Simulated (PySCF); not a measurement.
**C5H8N2OSi: density, localisation and related maps**

```xyz
17

C    -0.1124   -0.5194    1.5311
C    -0.6099   -0.0821    0.1928
C    -1.9204   -0.7056   -0.2516
C    -2.9757   -0.4084    0.6808
N    -3.8010   -0.1640    1.4328
N    -0.0498    0.7233   -0.5897
Si    1.4726    1.4754   -0.7350
C     2.5939    0.0466   -1.3695
O     2.3902   -1.1162   -1.1297
H    -0.9255   -0.5662    2.2532
H     0.6648    0.1513    1.8867
H     0.3144   -1.5178    1.4324
H    -2.1919   -0.3236   -1.2384
H    -1.7994   -1.7919   -0.3050
H     1.2984    2.4704   -1.7858
H     2.1629    2.0171    0.4416
H     3.4818    0.3233   -1.9777
```

Geometry: GFN2-xTB.

All numbers below come from PBE0/pcSseg-1, SCF density, gas phase, non-relativistic in PySCF.

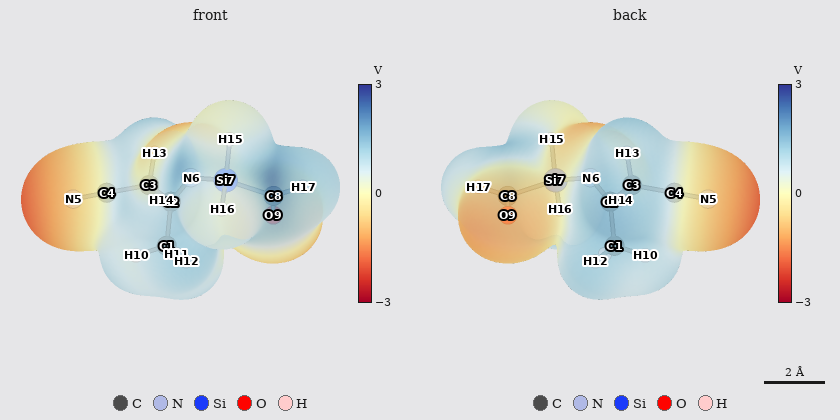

Figure 1. The electrostatic potential painted on the density surface at 0.002 e/bohr³, seen from the front and from behind; the colour scale runs from red (negative) to blue (positive).

Describe the electrostatic potential map.

Answer. The most negative region (about −1.8 V) lies over N5, the most positive (about +2.0 V) over Si7. N5 is a likely acceptor of a hydrogen bond.

How polar is the molecule by this calculation?

Answer. Its dipole moment is 3.19 D.

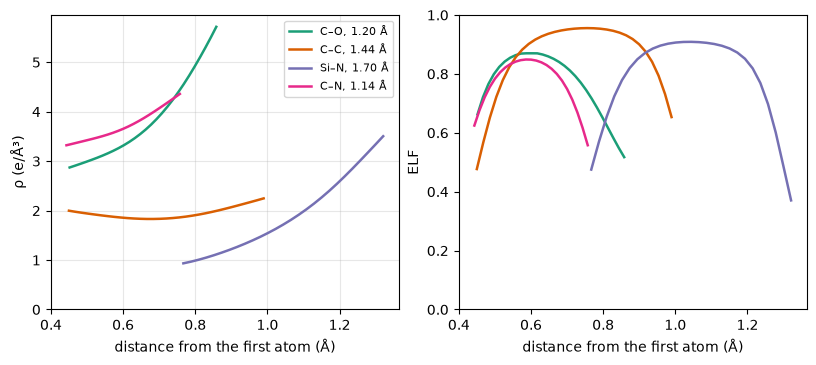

Figure 2. Electron density and ELF along straight lines between neighbouring atoms. The curves leave out the atomic cores.

What can be read from the curves?

Answer. C–O (1.20 Å): the density is about 3.3 e/Å³ at the midpoint; the ELF peaks at about 0.85 between the atoms; a multiple bond.
C–C (1.44 Å): ρ at the midpoint is about 1.8 e/Å³; the ELF peaks at about 0.95 between the atoms; localised, covalent bonding.
Si–N (1.70 Å): ρ is about 1.1 e/Å³ halfway; the ELF peaks at about 0.90 between the atoms; a shared but strongly polarised pair.
C–N (1.14 Å): ρ is about 3.6 e/Å³ halfway; the ELF peaks at about 0.85 between the atoms: a short, multiple covalent bond.

The PBE0/pcSseg-1 NMR shielding run behind this (17 atoms in its input) took 50 s on one thread of Intel Xeon Platinum 8375C, with a peak memory of 0.88 GiB. The host was shared with other jobs, which can slow a run.
